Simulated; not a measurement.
The input:

```
crystal:
  lattice:
    - [3.8948088473, 0.0, 0.0]
    - [-1.9474044236, 3.3730034046, 0.0]
    - [0.0, 0.0, 4.8165677886]
  atoms:
    - { symbol: La, position: [0.0, 0.0, 0.5] }
    - { symbol: Fe, position: [0.3333333333, 0.6666666667, 0.0], spin: 1.29 }
    - { symbol: Fe, position: [0.6666666667, 0.3333333333, 0.0], spin: 1.29 }
    - { symbol: O, position: [0.0, 0.0, 0.0] }
basis:
  ecutwfc: 420
kpoints:
  mp_grid: { grid: [12, 12, 10] }
  band_path:
    path:
      - [[0.0, 0.0, 0.0], [0.5, 0.0, 0.0], [0.33333333, 0.33333333, 0.0], [0.0, 0.0, 0.0], [0.0, 0.0, 0.5], [0.5, 0.0, 0.5], [0.33333333, 0.33333333, 0.5], [0.0, 0.0, 0.5]]
      - [[0.5, 0.0, 0.5], [0.5, 0.0, 0.0]]
      - [[0.33333333, 0.33333333, 0.5], [0.33333333, 0.33333333, 0.0]]
    npoints: 14
hamiltonian:
  xc: pbe
scf:
  occupations: { method: gaussian, width: 0.1 }
  n_extra_bands: 10
output:
  forces: true
  stress: true
  eigenvalues: true
  populations: true
  dos: { projected: true, de: 0.02, nscf_kmesh: { grid: [15, 15, 12] } }
  bader: true
  write_density: true
  write_potential: true
  elf: true
  volumetric_format: npy
magnetization:
  spin_polarized: true
checkpoint:
  read: start.run
  write: ck
  compress: false
  write_wavefunctions: false
  write_every: 100000
```

Run as:
```bash
dft run input.yaml --threads 1 --pin off --max-ram 2560MiB --backend cpu --events-out ev --progress --plain --runs-dir out
```

What does the calculation give for the electronic structure? The path is Γ–M–K–Γ–A–L–H–A|L–M|H–K.

A metal: bands cross the Fermi level along this path. At A the nearest levels lie 0.34 eV below and 0.60 eV above the Fermi level. The density of states at the Fermi level is about 3.3 per eV and cell (mean within 0.25 eV), or 0.82 per atom. By projected weight, the states within 0.3 eV of the Fermi level are Fe 3d (75 %).

The structure is an invented one, so it need not be a known or stable phase.

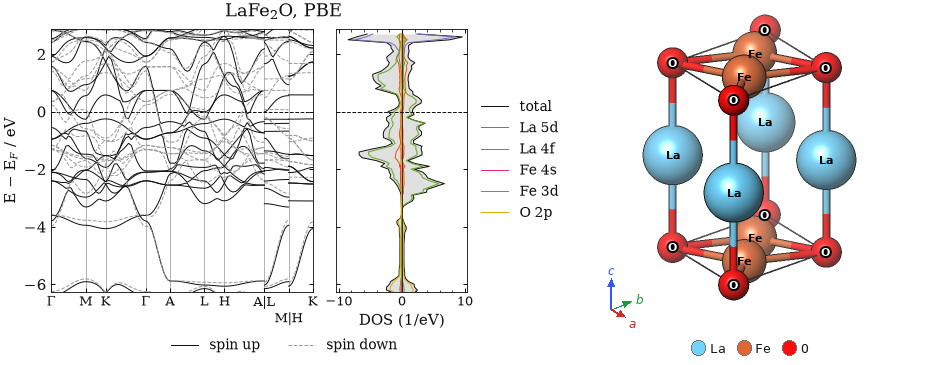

Band structure and density of states, beside the structure. Energies are counted from the Fermi level. The partial curves are projected on Löwdin-orthogonalised atomic shells. Spin-down states are drawn negative.

Time and hardware: the run behind this (4 atoms in its input, 2 SCF iterations) needed 97 s of wall time on one thread of Arm Neoverse V1, with a peak memory of 0.65 GiB. The host was shared, so the time is rough. The program was a development build.
